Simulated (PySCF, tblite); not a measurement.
# C₃H₈BClO: geometry, infrared bands and NMR shifts

Wanted: the infrared bands and NMR shifts of C₃H₈BClO (`BO[C@H](C)CCl`), by calculation.

The runs use tblite 0.8.0 and PySCF 2.14.0, with density-fitted response routines of our own; the level of theory stands in each step. All values are computed, except where a source is named. Atoms count from 0, in the outputs and in this text.

**1. The molecule as given**

14 atoms, charge 0, multiplicity 1; geometry from: force field or distance geometry start.

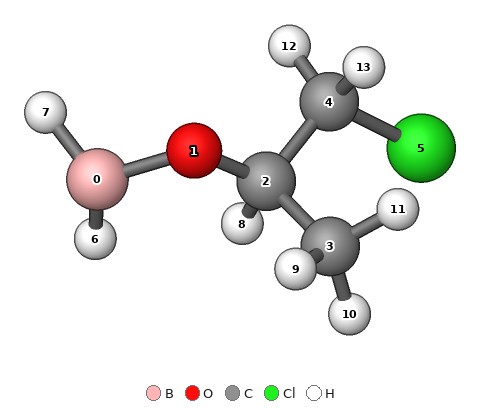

The starting geometry (boron pink, oxygen red, carbon grey, chlorine green, hydrogen white), atoms numbered.

**2. Relaxing the molecule with GFN2-xTB**

The job: settings as JSON, then the geometry in Å.

```
{"job": {"kind": "relax", "xc": "GFN2-xTB", "basis": "xTB"}, "charge": 0, "multiplicity": 1}
B      2.268500     0.141800    -0.673400
O      0.884500     0.651600    -0.702400
C      0.002700    -0.078900     0.062400
C     -1.046500    -0.622900    -0.903900
C     -0.736100     0.728400     1.113700
Cl    -1.872700    -0.288300     2.021600
H      2.394300    -0.948000    -0.204500
H      3.060700     0.932700    -0.220000
H      0.440400    -0.949200     0.582400
H     -0.728600    -0.552300    -1.951900
H     -1.267500    -1.715300    -0.698800
H     -2.005900    -0.041800    -0.846500
H     -0.067600     1.247300     1.830700
H     -1.326800     1.494500     0.568700
```

Launch:

```
$ OMP_NUM_THREADS=1 python probes_run.py task.json out
```

One launch serves the whole session: the jobs run in the order shown.

The program printed:

```text
step      E/eV     max force
  0    -553.62474    3.906
  1    -554.10909    2.368
  2    -554.33207    2.189
  3    -554.46015    1.343
  4    -554.63396    0.578
  5    -554.67095    0.588
  6    -554.71083    0.557
  7    -554.74535    0.496
  8    -554.77796    0.489
  9    -554.80213    0.437
 10    -554.81925    0.412
 11    -554.83258    0.367
 12    -554.84895    0.418
 13    -554.87077    0.537
 14    -554.89228    0.494
 15    -554.90652    0.268
 16    -554.91682    0.273
 17    -554.92624    0.272
 18    -554.93481    0.346
 19    -554.94225    0.251
 20    -554.94725    0.219
 21    -554.95045    0.171
 22    -554.95281    0.160
 23    -554.95455    0.132
 24    -554.95597    0.131
 25    -554.95736    0.103
 26    -554.95875    0.103
 27    -554.95999    0.104
 28    -554.96124    0.093
 29    -554.96238    0.097
 30    -554.96357    0.112
 31    -554.96497    0.116
 32    -554.96686    0.118
 33    -554.96923    0.119
 34    -554.97171    0.138
 35    -554.97402    0.124
 36    -554.97620    0.119
 37    -554.97836    0.140
 38    -554.98060    0.114
 39    -554.98259    0.112
 40    -554.98429    0.105
 41    -554.98604    0.147
 42    -554.98808    0.171
 43    -554.99024    0.145
 44    -554.99239    0.141
 45    -554.99463    0.171
 46    -554.99699    0.279
 47    -555.00084    0.230
 48    -555.00727    0.121
 49    -555.00993    0.158
 50    -555.01280    0.173
 51    -555.01656    0.205
 52    -555.02068    0.165
 53    -555.02438    0.271
 54    -555.02844    0.171
 55    -555.03256    0.162
 56    -555.03543    0.171
 57    -555.03802    0.154
 58    -555.03965    0.081
 59    -555.04051    0.073
 60    -555.04093    0.055
 61    -555.04127    0.057
 62    -555.04163    0.055
 63    -555.04214    0.043
 64    -555.04239    0.040
 65    -555.04261    0.035
 66    -555.04280    0.037
 67    -555.04311    0.041
 68    -555.04358    0.055
 69    -555.04414    0.056
 70    -555.04456    0.041
 71    -555.04480    0.034
 72    -555.04498    0.028
 73    -555.04520    0.075
 74    -555.04553    0.062
 75    -555.04618    0.040
 76    -555.04668    0.054
 77    -555.04704    0.059
 78    -555.04744    0.061
 79    -555.04793    0.057
 80    -555.04849    0.057
 81    -555.04905    0.072
 82    -555.04957    0.063
 83    -555.04992    0.037
 84    -555.05010    0.020
 85    -555.05018    0.017
 86    -555.05023    0.016
 87    -555.05027    0.014
 88    -555.05031    0.018
 89    -555.05037    0.023
 90    -555.05043    0.024
 91    -555.05049    0.018
 92    -555.05054    0.015
 93    -555.05056    0.011
 94    -555.05059    0.012
 95    -555.05061    0.011
 96    -555.05062    0.007
```

Hardware: 1 thread of Intel Xeon at 2.50GHz, shared host.

Relaxation path: (not every step is listed)

```
step  energy from step 0 (eV)  largest force (eV/Å)
   0                   0.0000                3.9063
   1                  -0.4844                2.3677
   2                  -0.7073                2.1890
   3                  -0.8354                1.3427
   4                  -1.0092                0.5778
   5                  -1.0462                0.5877
   6                  -1.0861                0.5566
   7                  -1.1206                0.4957
   8                  -1.1532                0.4887
  16                  -1.2921                0.2732
  24                  -1.3312                0.1305
  32                  -1.3421                0.1184
  40                  -1.3596                0.1051
  48                  -1.3825                0.1206
  56                  -1.4107                0.1709
  64                  -1.4176                0.0399
  72                  -1.4202                0.0283
  80                  -1.4238                0.0575
  88                  -1.4256                0.0179
  91                  -1.4257                0.0180
  92                  -1.4258                0.0149
  93                  -1.4258                0.0108
  94                  -1.4259                0.0122
  95                  -1.4259                0.0112
  96                  -1.4259                0.0071
```

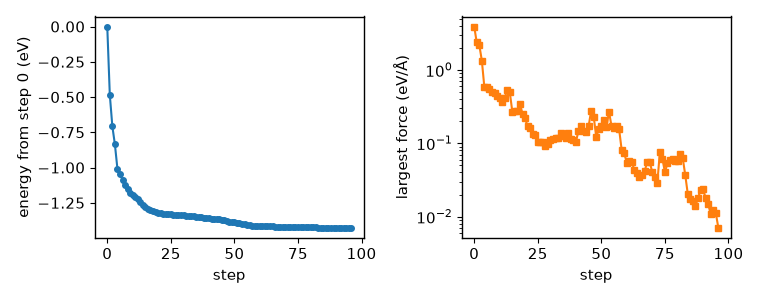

Energy and largest force along the relaxation.

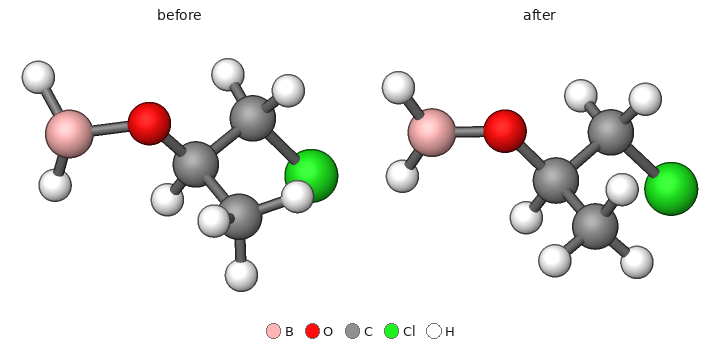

Before and after, at one scale.

Distances of close pairs at the start and the end, largest changes first:

```
  bond  before (Å)  after (Å)  change (Å)
 B0–O1       1.475      1.322      -0.153
C3–H10       1.133      1.086      -0.047
 B0–H7       1.208      1.171      -0.037
 O1–C2       1.377      1.413      +0.036
C3–H11       1.123      1.087      -0.036
C4–H13       1.110      1.090      -0.020
C4–H12       1.109      1.090      -0.019
 C2–C4       1.517      1.531      +0.013
```

The final coordinates are the input of the step that follows.

**3. Vibrational analysis with GFN2-xTB**

The job: settings as JSON, then the geometry in Å.

```
{"job": {"kind": "ir", "xc": "GFN2-xTB", "basis": "xTB"}, "charge": 0, "multiplicity": 1}
B      2.216770     0.307100    -0.472014
O      0.931016     0.614981    -0.440340
C     -0.081421    -0.200993     0.112318
C     -1.053081    -0.614415    -0.988877
C     -0.773319     0.626651     1.198670
Cl    -1.939566    -0.362305     2.098347
H      2.637642    -0.700178    -0.020644
H      2.910217     1.102929    -0.978020
H      0.364215    -1.095653     0.571733
H     -0.535008    -1.217021    -1.730482
H     -1.869375    -1.193889    -0.567138
H     -1.454078     0.270638    -1.476878
H     -0.038927     0.998831     1.913750
H     -1.315762     1.462851     0.757409
```

The program printed:

```text
mode    cm-1     km/mol
  1      44.5      0.12
  2      79.4      4.58
  3     184.7      4.35
  4     193.9      0.27
  5     298.3      3.49
  6     312.9      1.60
  7     369.6      2.17
  8     475.7      3.55
  9     520.4      1.61
 10     760.3      7.56
 11     845.3      2.23
 12     881.9      2.67
 13     888.9    119.84
 14     935.3      2.88
 15     964.8     44.26
 16    1056.3      2.31
 17    1089.3     52.03
 18    1132.3     21.35
 19    1176.9      5.19
 20    1185.3      8.51
 21    1230.1      3.43
 22    1307.2      2.06
 23    1317.4      9.05
 24    1345.7    278.63
 25    1397.1     17.19
 26    1434.9      3.33
 27    1472.9      4.59
 28    1488.1      4.23
 29    2531.9    163.12
 30    2643.2    163.64
 31    2872.8     42.03
 32    2983.2      4.48
 33    2988.5      2.82
 34    3044.4     17.28
 35    3048.2     15.47
 36    3053.5     20.65
```

The strongest bands and the atoms that carry them (share of the mass-weighted mode):

```
cm⁻¹  km/mol                                atoms
 889   119.8            H6 36 %, H7 33 %, B0 25 %
 965    44.3   H6 25 %, H7 23 %, B0 17 %, O1 14 %
1089    52.0  C2 29 %, H10 15 %, O1 11 %, H8 11 %
1132    21.4   C2 35 %, H8 18 %, C3 13 %, C4 11 %
1346   278.6                     B0 50 %, O1 38 %
2532   163.1                              H6 92 %
2643   163.6                              H7 91 %
2873    42.0                              H8 93 %
```

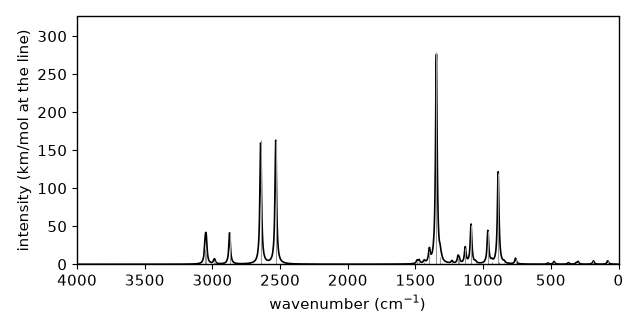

The infrared spectrum from these modes, unscaled. Lines are broadened to a width of 14 cm⁻¹ (Lorentzian).

**4. NMR shieldings: PBE0/pcSseg-1**

Settings changed since step 3:

```diff
@@ -1,2 +1,2 @@
-{"job": {"kind": "ir", "xc": "GFN2-xTB", "basis": "xTB"}, "charge": 0, "multiplicity": 1}
+{"job": {"kind": "nmr", "xc": "PBE0", "basis": "pcSseg-1"}, "charge": 0, "multiplicity": 1}
 B      2.216770     0.307100    -0.472014
```

Level: GIAO PBE0/pcSseg-1 NMR shielding, non-relativistic, gas phase.

The program printed:

```text
coarse grid: 12016 points
cycle   1  E = -678.8666580553  dE =  5.557e-01  |g| = 5.698e-01  |ddm| = 3.103e+00
cycle   2  E = -678.7932748400  dE =  7.338e-02  |g| = 8.619e-01  |ddm| = 1.049e+00
cycle   3  E = -678.9283416370  dE = -1.351e-01  |g| = 1.045e-01  |ddm| = 6.863e-01
cycle   4  E = -678.9303838948  dE = -2.042e-03  |g| = 3.357e-02  |ddm| = 1.064e-01
cycle   5  E = -678.9306182935  dE = -2.344e-04  |g| = 8.310e-03  |ddm| = 3.209e-02
cycle   6  E = -678.9306340222  dE = -1.573e-05  |g| = 2.466e-03  |ddm| = 8.742e-03
cycle   7  E = -678.9306354533  dE = -1.431e-06  |g| = 6.619e-04  |ddm| = 2.632e-03
final grid: 110768 points
cycle   8  E = -678.9761999894  dE = -3.513e-05  |g| = 1.080e-02  |ddm| = 2.317e-02
cycle   9  E = -678.9761770872  dE =  2.290e-05  |g| = 1.566e-02  |ddm| = 1.564e-02
cycle  10  E = -678.9762223814  dE = -4.529e-05  |g| = 1.595e-03  |ddm| = 9.966e-03
cycle  11  E = -678.9762228725  dE = -4.911e-07  |g| = 3.824e-04  |ddm| = 1.569e-03
cycle  12  E = -678.9762229040  dE = -3.146e-08  |g| = 7.857e-05  |ddm| = 3.979e-04
cycle  13  E = -678.9762229053  dE = -1.355e-09  |g| = 2.854e-05  |ddm| = 9.461e-05
cycle  14  E = -678.9762229055  dE = -1.852e-10  |g| = 6.012e-06  |ddm| = 2.670e-05
converged SCF energy = -678.9762229055

GIAO shielding tensors (ppm)
atom      isotropic    diamagn.    paramagn.     s11        s22        s33       span
  0 B       54.877     195.432    -140.555     21.670     43.823     99.139     77.468
  1 O       78.867     395.843    -316.976   -111.368     39.579    308.389    419.756
  2 C      100.708     242.960    -142.252     72.420     77.535    152.169     79.749
  3 C      163.572     247.071     -83.499    151.874    153.576    185.265     33.391
  4 C      132.815     246.570    -113.755    107.867    133.553    157.023     49.156
  5 Cl     883.648    1145.831    -262.184    742.486    832.769   1075.688    333.202
  6 H       26.438      31.060      -4.623     24.478     26.490     28.346      3.868
  7 H       26.819      30.478      -3.659     25.938     26.069     28.450      2.513
  8 H       27.576      31.269      -3.693     25.373     27.646     29.710      4.337
  9 H       30.392      29.549       0.843     26.452     27.946     36.779     10.327
 10 H       29.760      28.974       0.786     24.335     30.537     34.408     10.073
 11 H       30.449      29.496       0.953     27.161     28.335     35.850      8.689
 12 H       28.113      29.263      -1.150     22.393     28.266     33.678     11.285
 13 H       28.201      29.103      -0.902     23.512     27.553     33.539     10.027
```

Wall time 80 s (1 thread of Intel Xeon at 2.50GHz, shared host); peak memory 0.71 GiB.

Shifts follow as δ = σ(reference) − σ, with reference shieldings (ppm) from runs at the same level and on the same kind of geometry: ¹H TMS 31.72, ¹³C TMS 186.9, ¹⁷O H2O 336.1, ¹¹B BF3·OEt2 100.1, ³⁵Cl HCl 950. The references are single molecules in the gas phase, so shifts against H2O, NH3, PH3, H3PO4 or CFCl3 are not on the usual liquid scales and can be off by tens of ppm. Atoms listed in one row are averaged.

```
       atoms                          environment  σ (ppm)  δ (ppm)  δ scaled to CDCl3
          C2                   sp3 CH bonded to O    100.7     86.2               82.2
          C4                 sp3 CH2 bonded to Cl    132.8     54.1               50.9
          C3                        methyl carbon    163.6     23.4               20.9
      H6, H7      hydrogen on a boron bonded to O    26.63     5.09                  –
          H8    hydrogen on an sp3 CH bonded to O    27.58     4.14               4.01
         H12  hydrogen on an sp3 CH2 bonded to Cl    28.11     3.60               3.50
         H13  hydrogen on an sp3 CH2 bonded to Cl    28.20     3.52               3.42
H9, H10, H11          hydrogen on a methyl carbon    30.20     1.52               1.54
          B0               boron bonded to O, 2 H     54.9     45.2                  –
          O1                oxygen bonded to C, B     78.9    257.2                  –
         Cl5                 chlorine bonded to C      884       66                  –
```

The scaled column applies a straight-line fit of computed shieldings to shifts measured in CDCl3, with any fitted terms for Cl, Br or S neighbours (root-mean-square error 0.16 ppm for H, 1.9 ppm for C).

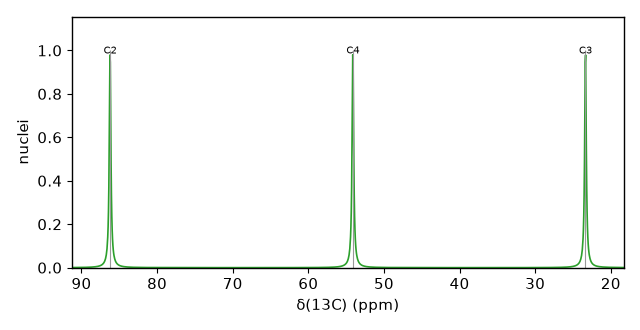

¹³C lines at the computed shifts, without couplings. Lines are broadened to a width of 0.25 ppm (Lorentzian).

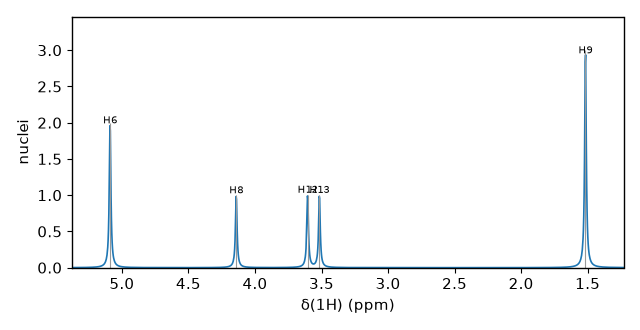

¹H lines at the computed shifts, without couplings. Lines are broadened to a width of 0.01 ppm (Lorentzian).

Charges from the same density, by scheme (e):

```
atoms  Mulliken    IAO  Hirshfeld  ESP fit
   B0      0.27   0.13       0.16     0.46
   O1     -0.45  -0.35      -0.14    -0.47
   C2     -0.02   0.10       0.06     0.61
   C3     -0.21  -0.43      -0.13    -0.56
   C4     -0.16  -0.25      -0.04    -0.57
  Cl5     -0.15  -0.10      -0.05    -0.11
```

Hirshfeld charges:

B0 0.16; O1 -0.14; C2 0.06; C3 -0.13; C4 -0.04; Cl5 -0.05; H6 -0.07; H7 -0.07; H8 0.04; H9 0.05; H10 0.04; H11 0.04; H12 0.05; H13 0.05

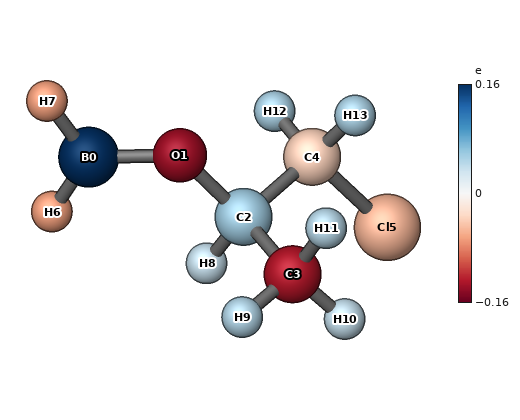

Hirshfeld charges, as colours on the atoms.

Mayer bond orders: B0–O1 1.28, O1–C2 0.82, C2–C3 1.03, C2–C4 0.98, C4–Cl5 0.99.

Orbitals, density, ELF and potential are computed afterwards from the orbital file.

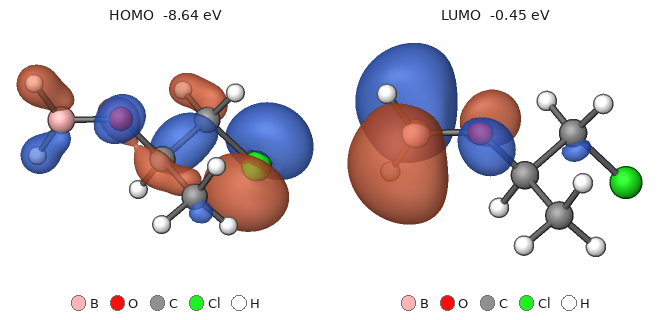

PBE0/pcSseg-1 orbitals near the gap, drawn at the value that encloses 70 % of each; the two colours are the two signs.

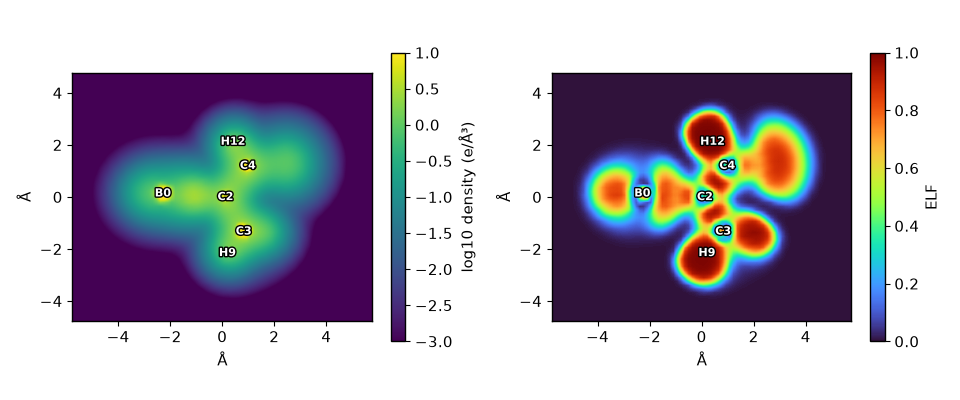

Density (left) and ELF (right) in a plane through or near 6 of the atoms.

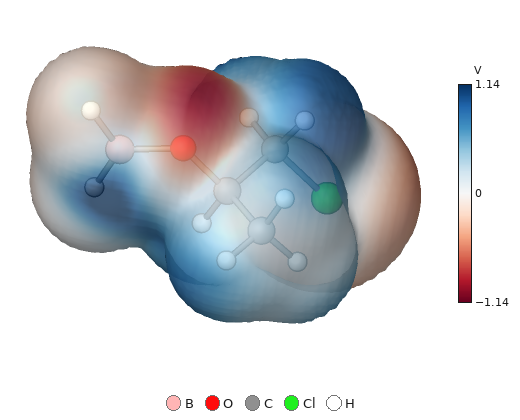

The potential that a unit positive charge feels on the 0.002 e/bohr³ surface, from -0.79 V near O1 to 1.14 V near B0.

**5. What came out**

```
                                                              quantity                             value
                             strongest single infrared mode (GFN2-xTB)             1346 cm⁻¹, 279 km/mol
                                          zero-point energy (GFN2-xTB)                     68.0 kcal/mol
                                ¹³C shifts against TMS (PBE0/pcSseg-1)              86.2, 54.1, 23.4 ppm
¹H shifts against TMS (PBE0/pcSseg-1, means over atoms taken as alike)  5.09, 4.14, 3.60, 3.52, 1.52 ppm
                           ¹¹B shifts against BF3·OEt2 (PBE0/pcSseg-1)                          45.2 ppm
                                ¹⁷O shifts against H2O (PBE0/pcSseg-1)                         257.2 ppm
                               ³⁵Cl shifts against HCl (PBE0/pcSseg-1)                            66 ppm
                                 surface potential, least and greatest                -0.79 V and 1.14 V
```

In words: Over 96 steps the energy fell by 1.426 eV; of the close pairs, B0–O1 changed most, 1.475 to 1.322 Å. No mode is imaginary among the 36: a minimum at this level. The strongest single mode, at 1346 cm⁻¹, moves mainly B0 and O1. Unscaled tight-binding wavenumbers are off by several per cent, some by more. Its intensities can rank the bands wrongly. The most deshielded carbon is C2 (sp3 CH bonded to O), at 86.2 ppm: pulled downfield by the heteroatom. At PBE0/pcSseg-1: Shielding is most anisotropic at O1 (span 420 ppm, paramagnetic term -317 ppm). At PBE0/pcSseg-1, counted by nearest atom on the grid, the HOMO lies on Cl5 60 %; O1 8 %, the LUMO on B0 45 %; H6, H7 about 16 % each.
